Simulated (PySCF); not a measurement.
C3H7NO (SMILES C[N+](C)C=O) (charge +1, doublet)

```yaml
atoms:
  - { symbol: C, position_ang: [1.3455, 0.1355, 0.2362] }
  - { symbol: N, position_ang: [-0.0570, 0.1072, -0.0378] }
  - { symbol: C, position_ang: [-0.8382, -1.0559, 0.2487] }
  - { symbol: C, position_ang: [-0.7018, 1.2658, -0.6032] }
  - { symbol: O, position_ang: [-1.8649, 1.2370, -0.8557] }
  - { symbol: H, position_ang: [1.7473, 1.1501, 0.1224] }
  - { symbol: H, position_ang: [1.5374, -0.2549, 1.2504] }
  - { symbol: H, position_ang: [1.8612, -0.5466, -0.4700] }
  - { symbol: H, position_ang: [-1.8226, -0.9709, -0.2271] }
  - { symbol: H, position_ang: [-0.2908, -1.9574, -0.0714] }
  - { symbol: H, position_ang: [-0.9695, -1.1281, 1.3480] }
  - { symbol: H, position_ang: [-0.0115, 2.1194, -0.7543] }
```

Geometry: PBE0-D3(BJ)/def2-SVP.

Method: PySCF, DFT single point, gas phase, functional PBE0.

### Predict the electron density, electron localisation function and spin density between the atoms.

C–O (1.19 Å): ρ at the midpoint is about 3.5 e/Å³; the ELF peaks at about 0.90 between the atoms (a short, multiple covalent bond).
C–N (1.43 Å): the density is about 2 e/Å³ at the midpoint, with its minimum of 1.8 e/Å³ about 0.5 Å from C; the ELF peaks at about 0.95 between the atoms: a covalent bond.
C–H (1.10 Å): ρ at the midpoint is about 2.1 e/Å³; the ELF climbs to about 1 towards the hydrogen, as it does in any bond to H: a covalent bond by its length.
The unpaired spin (1 electron) lies mostly on N2 (about 0.6) and O5 (about 0.2), in electrons by Hirshfeld's partition.

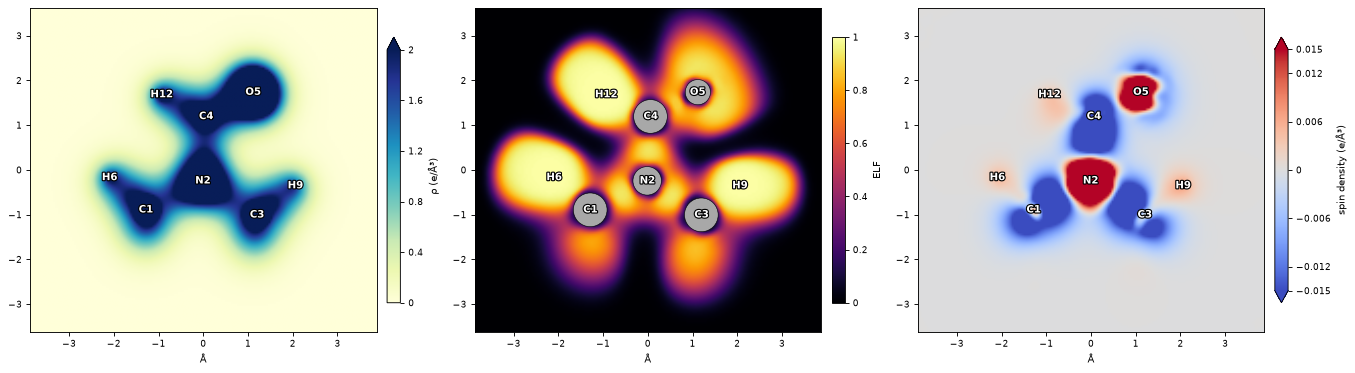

Computed electron density, electron localisation function and spin density on the plane of atoms N2, C4 and O5, in this order. Grey discs cover the atomic cores in the ELF map. 

Cost: the PySCF run behind this (12 atoms in its input) took 20 s of wall time on one thread of Arm Neoverse V2, with a peak memory of 0.71 GiB. The host was shared, so the time is rough.
